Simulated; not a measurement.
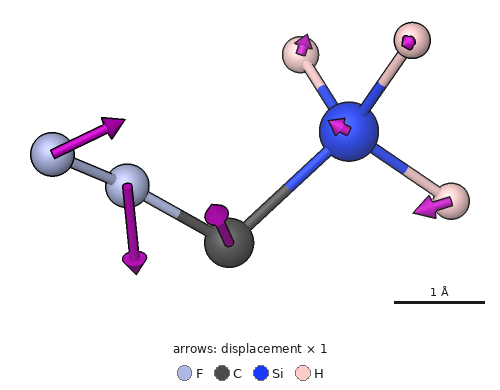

This is a relaxation of CH$_{3}$F$_{2}$Si (charge −1). The starting structure is drawn; purple arrows show the displacements, at their true length. The two geometries are superimposed by the best rigid fit.

The picture is a ball-and-stick view, seen at a tilt.



Theory: RKS PBE-D4/def2-SVPD.

Input file:
```yaml
crystal:
  periodic: [false, false, false]
  atoms:
    - {symbol: F, position_ang: [-1.419975, -2.463130, 1.443327]}
    - {symbol: C, position_ang: [0.355449, -1.137729, 0.104745]}
    - {symbol: F, position_ang: [-0.729453, -1.867838, 0.663066]}
    - {symbol: Si, position_ang: [-0.140830, 0.627319, -0.292525]}
    - {symbol: H, position_ang: [-1.157714, 0.553812, -1.392792]}
    - {symbol: H, position_ang: [-0.721251, 1.708593, 0.641806]}
    - {symbol: H, position_ang: [1.070411, 1.298024, -0.869666]}
basis:
  gaussian: {orbitals: def2-SVPD}
total_charge: -1
hamiltonian: {xc: pbe, dispersion: d4}
relax: {f_tol: 0.03, max_steps: 250}
```

Run as
```bash
dft run in.yaml --threads 2 --pin off --events-out ev --progress --plain --max-ram 4352MiB
```

Atoms of which element are displaced furthest, and by how much?

Answer. Fluorine: up to 1.26 Å, against 0.83 Å for carbon.

What happened in the run?

Answer. F3 moves most after the best rigid fit: 1.26 Å. Largest moves by element: F 1.26 Å, C 0.83 Å, H 0.47 Å, Si 0.28 Å. Near-neighbour distances that change, for instance: F1–C2 2.589 → 1.450 Å, F1–F3 1.200 → 2.255 Å, Si4–H5 1.500 → 1.560 Å, C2–Si4 1.876 → 1.911 Å. New bonds form, among them: F1–C2 (2.59 → 1.45 Å). Bonds break, among them: F1–F3 (1.20 → 2.25 Å). Bond angles that change, for instance: C2–Si4–H6 129.1° → 106.6°, C2–Si4–H5 106.8° → 129.1°, H5–Si4–H7 106.7° → 103.3°. Among other motions, groups turn about C2–Si4 by about 120°. Over 22 geometry steps the energy falls by 283.8 kcal/mol. Largest force component: 21 eV/Å at the start, 0.025 eV/Å at the end. The run took 39 s on 2 threads of Arm Neoverse V2, with other jobs on the host.
